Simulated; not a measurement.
Geometry relaxation of Sc

- system: Sc (Fm-3m, 1 atom in the cell)
- method: DFT, LDA, PAW with the program's default frozen-core files, scalar-relativistic, no spin polarisation

The structure was built on a prototype by a generator; it need not be a known phase. It belongs to a series of runs on one base structure; here: cell relaxed at zero pressure. Figures and captions count atoms from 1; the log counts them from 0 in places.

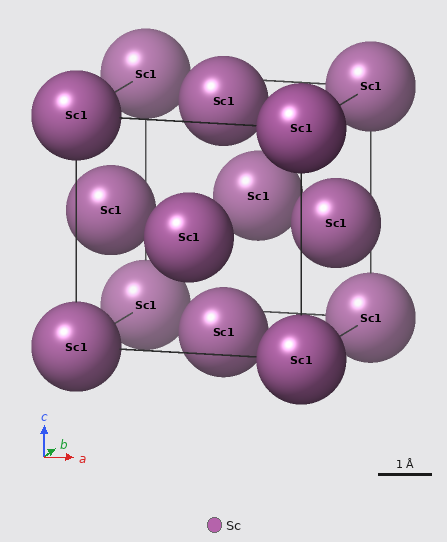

Figure 1. The structure as given in the input (spheres-only view of the cell 4 times as large as that of the calculation, set on its symmetry axes, seen slightly off an axis; atoms are numbered from 1 in the order of the input). An atom can appear more than once, as a periodic image.

### Input file
```yaml
crystal:
  lattice:
    - [0.0, 2.2435866753, 2.2435866753]
    - [2.2435866753, 0.0, 2.2435866753]
    - [2.2435866753, 2.2435866753, 0.0]
  atoms:
    - { symbol: Sc, position: [0.0, 0.0, 0.0] }
kpoints:
  mp_grid: { grid: [15, 15, 15] }
scf:
  occupations: { method: fermi_dirac, width: 0.1 }
hamiltonian:
  xc: lda
  pseudopotentials: { kind: paw }
output:
  forces: true
  stress: true
  write_density: true
  write_potential: true
  elf: true
  volumetric_format: npy
relax:
  f_tol: 0.005
  max_steps: 40
  cell: {}
```

Launched with:
```bash
dft run input.yaml --threads 1 --pin off --max-ram 2048MiB --backend cpu --events-out ev --progress --plain --runs-dir out
```

### The program's output
```
Engine: dft, aarch64-unknown-linux-gnu
Pseudopotentials: kind: paw
Pseudopotential: Sc, paw, valence charge 11, recommended cutoff 420 eV (normal), Sc.paw
Functional definition: SPW92
  exchange = slater_x
  correlation = pw_c
Crystal: 1 atoms, lattice volume = 22.587 Å³
Basis set: ecut = 420 eV, 459 PW (Γ)
Bands: 10, of which v1, the nominal top of the filled ones, is band 6 counted from 1 (5 counted from 0)
Symmetry: 48 space group operations
Space group: Fm-3m (ITA 225), of the structure as read, at distance tolerance 2.8e-5 Å
k-points: 120 of 3375
Non-local potential: Sc, projectors of the file, l = 0: 3, l = 1: 2, l = 2: 3, l = 3: 1
PAW form: soft (Blöchl's): semilocal exchange-correlation on the pseudo side does not see the compensation charge
PAW frozen core: Sc, regenerated for the run's functional, and the local potential with it (the file was generated under x = pbe(κ = 0.804, μ = 0.2195149727645171), c = pbe(β = 0.06672455060314922))
PAW one-centre angular grid: Sc, 590 points (default); XC on 64 Gauss nodes
Initial density: superposition of atomic densities (neutral atoms: chi_scale 0, normalization atom), corrected by the library's trained network
Initial wavefunctions: pseudopotential atomic-orbital guess
Functional: x = slater, c = lda
SCF iter   1: F=—  HF=-2089.001926 eV  |F-HF|=—  |Δ(HF+E_count)|=         —  Δρ=4.60e-3  dr2=2.36e-3  ethr=1.77e-3  ⟨swp⟩=4.2  Hψ=6203  notcnv=0
preconditioner: auto → none  [metal: Δε(μ)=0.016 eV  Ē_g=4.121 eV  σ=0.100 eV  W_gap=0.04  n_scr=0 (ndim 8)  ℏωp=13.5 eV  f_vac=0.000  D(μ)=1.71/eV (n_scr^D=14)]
SCF iter   2: F=—  HF=-2089.001584 eV  |F-HF|=—  |Δ(HF+E_count)|=   3.42e-4  Δρ=2.15e-3  dr2=4.88e-4  ethr=2.14e-5  ⟨swp⟩=1.0  Hψ=2160  notcnv=0
SCF iter   3: F=—  HF=-2089.001656 eV  |F-HF|=—  |Δ(HF+E_count)|=   7.16e-5  Δρ=2.26e-4  dr2=5.63e-6  ethr=4.44e-6  ⟨swp⟩=1.0  Hψ=1200  notcnv=0
SCF iter   4: F=—  HF=-2089.001654 eV  |F-HF|=—  |Δ(HF+E_count)|=   2.04e-6  Δρ=6.06e-5  dr2=5.14e-7  ethr=5.12e-8  ⟨swp⟩=2.3  Hψ=1834  notcnv=0
iter 5 did not close the SCF: its close was put off for the readings that it lacked (scf_convergence_deferred on its scf_iter line)
SCF iter   5: F=-2089.001654 eV  HF=-2089.001654 eV  |F-HF|=2.34e-8  |Δ(HF+E_count)|=   2.25e-8  Δρ=1.09e-5  dr2=3.12e-8  ethr=4.67e-9  ⟨swp⟩=2.3  Hψ=1839  notcnv=0
SCF iter   6: F=-2089.001654 eV  HF=-2089.001654 eV  |F-HF|=1.32e-9  |Δ(HF+E_count)|=   1.03e-8  Δρ=2.43e-6  dr2=1.76e-9  ethr=2.83e-10  ⟨swp⟩=3.8  Hψ=5200  notcnv=0
SCF 1 converged in 6 iterations: F = -2089.001654 eV  dr2 = 1.76e-9
  greatest PAW one-centre occupation: 0.998 electrons in one spin orbital (limit 2), on the Sc atom at site 0 (counted from 0), in its partial waves of l = 0
relax step   1: F+E_penalty+E_count = -2089.00165356 eV  Δ(F+E_penalty+E_count) = +0.000e0 eV  max|allowed force component| = 0.000e0 eV/Å  Δτ_max = 0.0000 Å  P = -0.311 GPa  Ω = 22.587 Å³  (6 SCF iters, dr2 threshold 1.00e-7 eV, accepted)
Crystal: 1 atoms, lattice volume = 22.442 Å³
Basis set: ecut = 420 eV, 411 PW (Γ)
Initial density: handed on by an earlier stage of this run
Initial wavefunctions: those handed on with the density
iter 1 solved again at ethr=2.03e-9 eV; its pass at ethr=3.10e-3 eV (dr2=2.23e-7 eV) is discarded
SCF iter   1: F=—  HF=-2089.001777 eV  |F-HF|=—  |Δ(HF+E_count)|=         —  Δρ=4.43e-5  dr2=1.80e-7  ethr=2.03e-9  ⟨swp⟩=3.2  Hψ=8654  notcnv=0
preconditioner: auto → none  [metal: Δε(μ)=0.015 eV  Ē_g=4.139 eV  σ=0.100 eV  W_gap=0.04  n_scr=0 (ndim 8)  ℏωp=13.6 eV  f_vac=0.000  D(μ)=1.69/eV (n_scr^D=14)]
SCF iter   2: F=—  HF=-2089.001778 eV  |F-HF|=—  |Δ(HF+E_count)|=   9.79e-7  Δρ=2.47e-5  dr2=5.68e-8  ethr=9.09e-10  ⟨swp⟩=4.7  Hψ=5301  notcnv=0
SCF iter   3: F=-2089.001778 eV  HF=-2089.001778 eV  |F-HF|=3.19e-8  |Δ(HF+E_count)|=   3.77e-7  Δρ=1.24e-5  dr2=3.28e-8  ethr=5.17e-10  ⟨swp⟩=6.5  Hψ=5080  notcnv=0
SCF 2 converged in 3 iterations: F = -2089.001778 eV  dr2 = 3.28e-8
relax step   2: F+E_penalty+E_count = -2089.00177804 eV  Δ(F+E_penalty+E_count) = -1.245e-4 eV  max|allowed force component| = 0.000e0 eV/Å  Δτ_max = 0.0000 Å  P = +0.056 GPa  Ω = 22.442 Å³  energy of the carried Pulay correction = +8.001e-6 eV  (3 SCF iters, dr2 threshold 1.00e-7 eV, accepted)
Crystal: 1 atoms, lattice volume = 22.464 Å³
iter 1 solved again at ethr=3.55e-10 eV; its pass at ethr=3.10e-3 eV (dr2=3.91e-8 eV) is discarded
SCF iter   1: F=—  HF=-2089.001781 eV  |F-HF|=—  |Δ(HF+E_count)|=         —  Δρ=1.51e-5  dr2=3.65e-8  ethr=3.55e-10  ⟨swp⟩=2.0  Hψ=7745  notcnv=0
preconditioner: auto → none  [metal: Δε(μ)=0.015 eV  Ē_g=4.135 eV  σ=0.100 eV  W_gap=0.04  n_scr=0 (ndim 8)  ℏωp=13.6 eV  f_vac=0.000  D(μ)=1.70/eV (n_scr^D=14)]
SCF iter   2: F=-2089.001781 eV  HF=-2089.001781 eV  |F-HF|=7.04e-9  |Δ(HF+E_count)|=   1.05e-8  Δρ=3.12e-6  dr2=8.64e-10  ethr=7.16e-11  ⟨swp⟩=4.0  Hψ=5477  notcnv=0
SCF 3 converged in 2 iterations: F = -2089.001781 eV  dr2 = 8.64e-10
relax step   3: F+E_penalty+E_count = -2089.00178063 eV  Δ(F+E_penalty+E_count) = -2.589e-6 eV  max|allowed force component| = 0.000e0 eV/Å  Δτ_max = 0.0000 Å  P = -0.001 GPa  Ω = 22.464 Å³  energy of the carried Pulay correction = +6.783e-6 eV  (2 SCF iters, dr2 threshold 7.87e-9 eV, accepted)
Initial wavefunctions: pseudopotential atomic-orbital guess (no wavefunctions were taken with the density)
iter 1 solved again at ethr=7.27e-8 eV; its pass at ethr=3.10e-3 eV (dr2=8.00e-6 eV) is discarded
SCF iter   1: F=—  HF=-2089.001774 eV  |F-HF|=—  |Δ(HF+E_count)|=         —  Δρ=3.94e-6  dr2=8.95e-10  ethr=7.27e-8  ⟨swp⟩=2.1  Hψ=9033  notcnv=0
eigensolver tolerance schedule: the retry pair's looser diagonalisation over-reported the residual by 8931.09 of it (diagonalisation noise at 0.26 of the residual, at the tolerance the schedule requests for it); recorded, not acted on — ethr = c·dr2/N_el stays at c = 1.0e-1
SCF iter   2: F=—  HF=-2089.001774 eV  |F-HF|=—  |Δ(HF+E_count)|=   2.82e-7  Δρ=2.30e-6  dr2=3.53e-10  ethr=8.14e-12  ⟨swp⟩=2.2  Hψ=1876  notcnv=0
SCF iter   3: F=—  HF=-2089.001774 eV  |F-HF|=—  |Δ(HF+E_count)|=   2.07e-9  Δρ=1.33e-6  dr2=3.30e-10  ethr=3.21e-12  ⟨swp⟩=2.0  Hψ=1941  notcnv=0
SCF iter   4: F=-2089.001774 eV  HF=-2089.001774 eV  |F-HF|=1.82e-12  |Δ(HF+E_count)|=  1.48e-10  Δρ=1.57e-7  dr2=2.21e-12  ethr=1.00e-12  ⟨swp⟩=3.5  Hψ=4958  notcnv=0
SCF 4 converged in 4 iterations: F = -2089.001774 eV  dr2 = 2.21e-12
relax step   4: F+E_penalty+E_count = -2089.00177387 eV  Δ(F+E_penalty+E_count) = +6.758e-6 eV  max|allowed force component| = 0.000e0 eV/Å  Δτ_max = 0.0000 Å  P = -0.001 GPa  Ω = 22.464 Å³  stress off target by 6.77e-4 GPa  SCF on the basis re-selected at this cell (its energy is not comparable with the rows above)  (4 SCF iters)
```

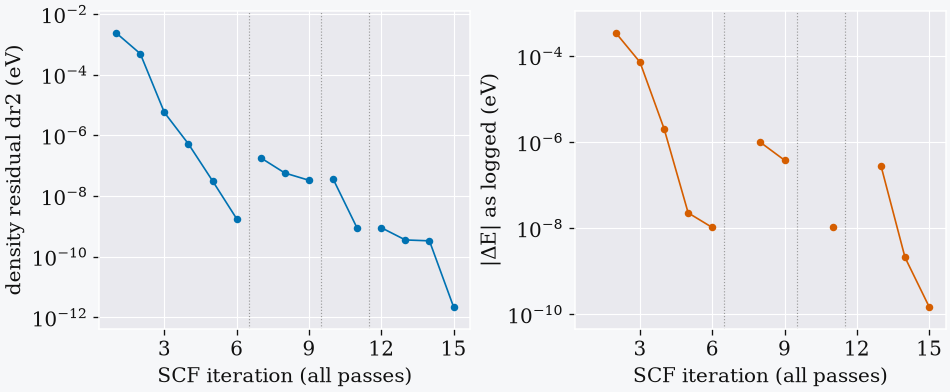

Figure 2. Convergence of the self-consistent field: density residual dr2 and size of the energy change against the SCF iteration. The dotted lines part the SCF passes of the relaxation: geometry steps, rejected trials and re-solves on a re-selected basis. The passes take 6, 3, 2 and 4 iterations.

```
basis re-selected at this cell: Δ(F+E_penalty+E_count) = +6.758e-6 eV, ΔP = +0.000 GPa vs the last step (what re-selecting the basis moved, of the pressure what is left beyond the Pulay correction that the steps carried, after the strain that the cell walked since its last selection, with what the two solves' SCF thresholds leave and, on support functions, any second-order correction that the steps lacked; it is no measure of the basis error at this ecutwfc). This SCF's stress stands 6.77e-4 GPa from its target on what of the cell is left free (relax.cell.stress_tol is 5.00e-2 GPa) and its largest allowed force component is 0.00e0 eV/Å (relax.f_tol is 5.00e-3 eV/Å): within both
SCF converged after 4 iterations
Free energy (F): -2089.001774 eV
Harris-Foulkes:  -2089.001774 eV  (|F-HF|=1.82e-12)
Internal energy: -2088.946114 eV  (E = F + TS)
E sigma→0 (E₀):  -2088.973944 eV
Entropy (-TS):   -0.055659 eV (-55.659 meV/atom)
Fermi energy:    10.142354 eV
--- Per-component energies (eV) ---
  E_band       = -155.054231
  E_kinetic    = 261.658919
  E_local      = -808.466639  (includes V_loc(G=0)·N_el)
  E_nonlocal   = 87.628971
  E_hartree    = 275.208445
  E_xc         = -103.221089
  E_vxc        = -128.686350  (∫ρ·V_xc dr)
  E_paw        = -910.293236  (= ΣΔE_a)
  E_vpaw       = -117.606017  (= ΣTr[D̂ρ^β])
  E_aug_tail   = 0.000009  (compensation charges beyond the density's cutoff)
  E_ewald      = -891.766416
  E_core_change = 0.304923  (= ΣΔE_core)
  E_smearing   = -0.055659  (= −TS)
  E_closure    = 0.000000  (closes the sum)
  Σ components = -2089.001774   (vs F -2089.001774, Δ=0.00e0)
--- Forces (eV/Å), atoms counted from 1 ---
  atom   1  Sc     0.00000000     0.00000000     0.00000000
  max |Σ_I F_I| component: 7.81e-32 eV/Å
--- Stress (GPa, compression-positive) ---
       -0.000677       0.000000      -0.000000
        0.000000      -0.000677       0.000000
       -0.000000       0.000000      -0.000677
  P = ⅓ Tr σ = -0.0007 GPa (-0.007 kbar)
--- Band table (eV; the first three rows and the last of 120) ---
  k-point 0: bands = ["-38.5542", "-17.1752", "-17.1752", "-17.1752", "4.8374", "11.7918", "11.7918", "11.7918", "13.3439", "13.3439"]
  k-point 1: bands = ["-38.5502", "-17.2002", "-17.1783", "-17.1783", "4.9603", "11.6981", "11.8392", "11.8392", "13.3093", "13.3093"]
  k-point 2: bands = ["-38.5390", "-17.2706", "-17.1871", "-17.1871", "5.3181", "11.4504", "11.9527", "11.9527", "13.2433", "13.2433"]
  k-point 119: bands = ["-38.4319", "-17.5494", "-17.5240", "-17.3723", "9.3748", "10.2101", "10.5137", "12.8519", "14.5876", "17.5444"]
--- Relaxed structure (3 steps of the walk, 3 accepted, 1 SCFs on fresh bases) ---
  F+E_penalty+E_count = -2089.00177387 eV   max|allowed force component| = 0.000e0 eV/Å   (the final SCF, on the basis selected at the relaxed cell)
  cell:  # Å, volume = 22.4640 Å³
    - [-4.139989776727667e-35, 2.239506572227105, 2.239506572227105]
    - [2.239506572227105, 1.9107645123358462e-34, 2.239506572227105]
    - [2.239506572227105, 2.239506572227105, 8.598440305511308e-35]
  atoms:
    - { symbol: Sc, position: [0.0, 0.0, 0.0] }
```

### File rho_z.tsv
```
# z_ang	rho[e/angstrom^3]
# format = dft-planar-average/11
# lattice	-0.000000000	2.239506572	2.239506572
# lattice	2.239506572	0.000000000	2.239506572
# lattice	2.239506572	2.239506572	0.000000000
# sites	1
# site	21	0.000000000	0.000000000	0.000000000
0.000000	1.108521e0
0.131964	1.077475e0
0.263928	9.855403e-1
0.395893	8.408795e-1
0.527857	6.651901e-1
0.659821	4.905433e-1
0.791785	3.459629e-1
0.923749	2.451904e-1
1.055714	1.850875e-1
1.187678	1.533525e-1
1.319642	1.377364e-1
1.451606	1.305939e-1
1.583570	1.285146e-1
1.715534	1.305939e-1
1.847499	1.377364e-1
1.979463	1.533525e-1
2.111427	1.850875e-1
2.243391	2.451904e-1
2.375355	3.459629e-1
2.507320	4.905433e-1
2.639284	6.651901e-1
2.771248	8.408795e-1
2.903212	9.855403e-1
3.035176	1.077475e0
```

### File v_z.tsv
```
# z_ang	v_es[eV]	v_tot[eV]
# format = dft-planar-average/11
# xc	lda
# density_cutoff_ev	1680
# datasets	Sc=:simpson_from_first_knot:soft:shift=-1598001
# lattice	-0.000000000	2.239506572	2.239506572
# lattice	2.239506572	0.000000000	2.239506572
# lattice	2.239506572	2.239506572	0.000000000
# sites	1
# site	21	0.000000000	0.000000000	0.000000000
0.000000	-4.150089e0	-1.644007e1
0.131964	-3.758034e0	-1.597796e1
0.263928	-2.640088e0	-1.465212e1
0.395893	-9.566841e-1	-1.263131e1
0.527857	1.063333e0	-1.016281e1
0.659821	3.168984e0	-7.530833e0
0.791785	5.140978e0	-5.003744e0
0.923749	6.847157e0	-2.771482e0
1.055714	8.256659e0	-9.164601e-1
1.187678	9.378789e0	5.399455e-1
1.319642	1.017703e1	1.556888e0
1.451606	1.061514e1	2.113135e0
1.583570	1.074728e1	2.281881e0
1.715534	1.061514e1	2.113135e0
1.847499	1.017703e1	1.556888e0
1.979463	9.378789e0	5.399455e-1
2.111427	8.256659e0	-9.164601e-1
2.243391	6.847157e0	-2.771482e0
2.375355	5.140978e0	-5.003744e0
2.507320	3.168984e0	-7.530833e0
2.639284	1.063333e0	-1.016281e1
2.771248	-9.566841e-1	-1.263131e1
2.903212	-2.640088e0	-1.465212e1
3.035176	-3.758034e0	-1.597796e1
```

### Trajectory as extended XYZ (Å, eV, eV/Å), 4 frames, from step=1 to step=4
```
1
Lattice="0.0000 2.2436 2.2436 2.2436 0.0000 2.2436 2.2436 2.2436 0.0000" Properties=species:S:1:pos:R:3:forces:R:3 step=1 energy=-2089.00165 pressure_GPa=-0.31
Sc    0.0000    0.0000    0.0000    0.0000   0.0000   0.0000
1
Lattice="0.0000 2.2388 2.2388 2.2388 0.0000 2.2388 2.2388 2.2388 0.0000" Properties=species:S:1:pos:R:3:forces:R:3 step=2 energy=-2089.00178 pressure_GPa=0.06
Sc    0.0000    0.0000    0.0000    0.0000   0.0000   0.0000
1
Lattice="0.0000 2.2395 2.2395 2.2395 0.0000 2.2395 2.2395 2.2395 0.0000" Properties=species:S:1:pos:R:3:forces:R:3 step=3 energy=-2089.00178 pressure_GPa=-0.00
Sc    0.0000    0.0000    0.0000    0.0000   0.0000   0.0000
1
Lattice="0.0000 2.2395 2.2395 2.2395 0.0000 2.2395 2.2395 2.2395 0.0000" Properties=species:S:1:pos:R:3:forces:R:3 step=4 energy=-2089.00177 pressure_GPa=-0.00
Sc    0.0000    0.0000    0.0000    0.0000   0.0000   0.0000
```

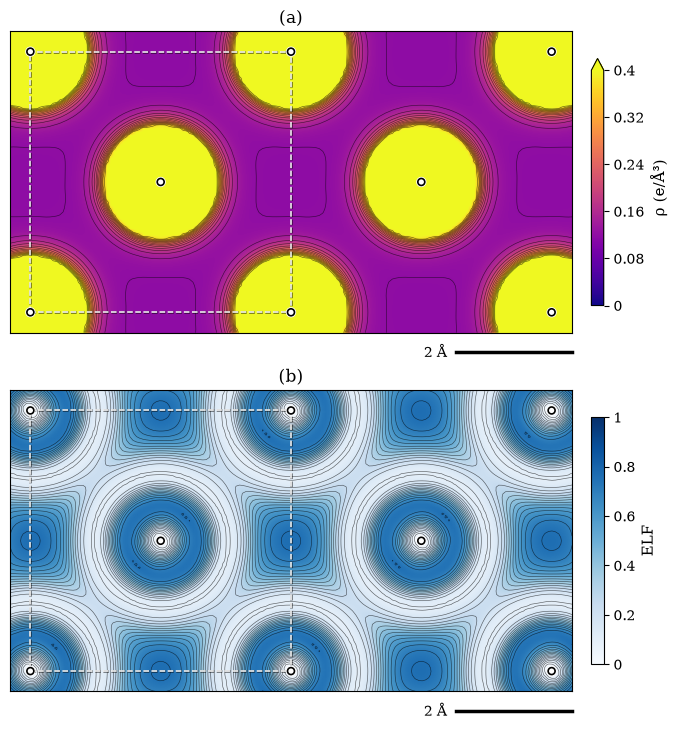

Figure 3. (a) valence pseudo-density; (b) electron localisation function on the (100) plane of the conventional cell. Circles mark the nuclei in the plane (Sc). Sc–Sc (3.17 Å): ρ at the midpoint is about 0.13 e/Å³; the ELF is about 0.20 at the midpoint; no localised pair between them. Away from the nuclei the density in this plane falls to 0.12 e/Å³ at its lowest.  The strong features right at Sc lie inside the PAW spheres (semicore, d or f shells) and say nothing about bonding. In a PAW calculation such maps are meaningful between the atoms, not at the nuclei.

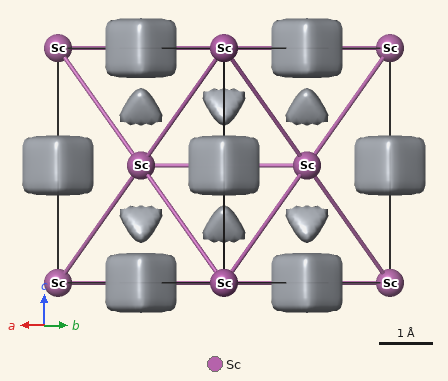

Figure 4. Isosurface of the electron localisation function at 0.55 (grey), seen along [110]. Core shells and regions of very low density are left out. Sticks mark near contacts. The outline is the cell set on symmetry axes. Along the contacts the grid gives the following. Sc–Sc (3.17 Å): the ELF is about 0.20 at the midpoint (no localised pair between them).

### Summary

```csv
quantity,value
outcome,converged
space group (tolerance 0.01 Å),Fm-3m (225)
electrons treated,11
free energy,−2089.0018 eV
Fermi energy,10.142 eV
pressure,0.00 GPa
final volume,22.46 Å³
largest force (length of the vector) at the end,under 0.001 eV/Å
final cell,"a = 3.167 Å, b = 3.167 Å, c = 3.167 Å, α = 60.00°, β = 60.00°, γ = 60.00°"
hardware,"1 thread of Arm Neoverse V1, 112 GiB of memory available, shared host"
wall time,6.7 s
peak memory,0.31 GiB
```
